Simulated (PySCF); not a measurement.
```yaml
atoms:
  - { symbol: N, position_ang: [2.5709, -0.4518, 0.7555] }
  - { symbol: Si, position_ang: [1.9651, -0.1570, -0.8297] }
  - { symbol: Si, position_ang: [0.4557, 1.6114, -0.8631] }
  - { symbol: Si, position_ang: [-1.2004, -0.0540, -1.0614] }
  - { symbol: Si, position_ang: [-2.7816, -0.5494, 0.5584] }
  - { symbol: S, position_ang: [0.3613, -1.6117, -1.0955] }
  - { symbol: H, position_ang: [3.3811, 0.0483, 1.0814] }
  - { symbol: H, position_ang: [2.5935, -1.4042, 1.0858] }
  - { symbol: H, position_ang: [2.9144, -0.4275, -1.9132] }
  - { symbol: H, position_ang: [0.6099, 2.5572, -1.9770] }
  - { symbol: H, position_ang: [0.3763, 2.4565, 0.3355] }
  - { symbol: H, position_ang: [-1.7659, -0.1374, -2.4179] }
  - { symbol: H, position_ang: [-2.7666, -1.9245, 1.0545] }
  - { symbol: H, position_ang: [-4.1266, -0.2794, 0.0423] }
  - { symbol: H, position_ang: [-2.5915, 0.3314, 1.7169] }
```

Geometry: GFN2-xTB.

Level of theory: PBE0/pcSseg-1, SCF density, gas phase, non-relativistic (PySCF 2.14.0).

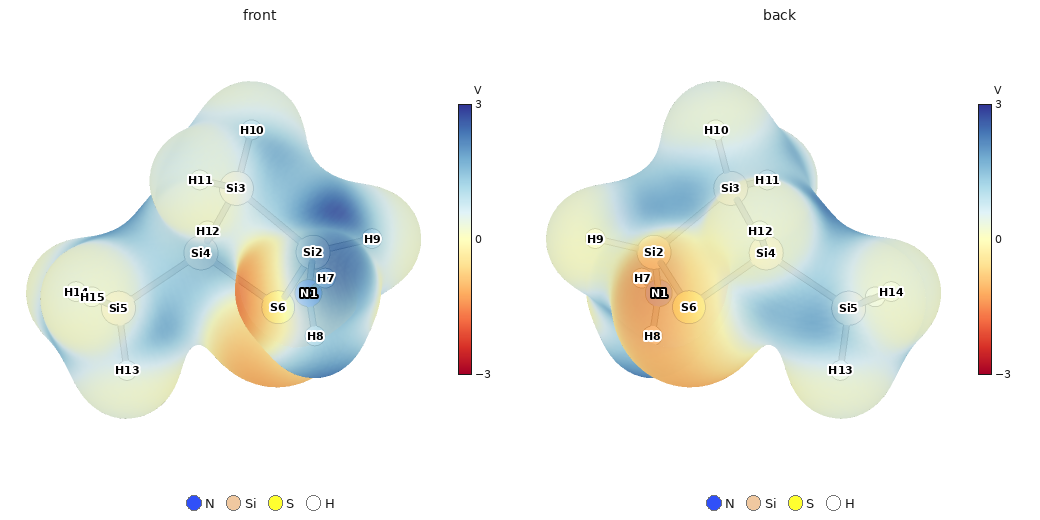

H9NSSi4. The molecular electrostatic potential painted on the density surface at 0.004 e/bohr³, seen from the front and from behind; red is negative and blue positive.

Q: Describe the electrostatic potential map.

A: The most negative region (about −1.4 V) lies over N1, the most positive (about +2.5 V) over Si2. N1 is a likely acceptor of a hydrogen bond.

Q: What dipole moment does the calculation give?

A: Its dipole moment is 2.30 D.

Cost: the PBE0/pcSseg-1 NMR shielding run behind this (15 atoms in its input) took 56 s of wall time on one thread of Arm Neoverse N1, with a peak memory of 0.77 GiB. The host was shared with other jobs.
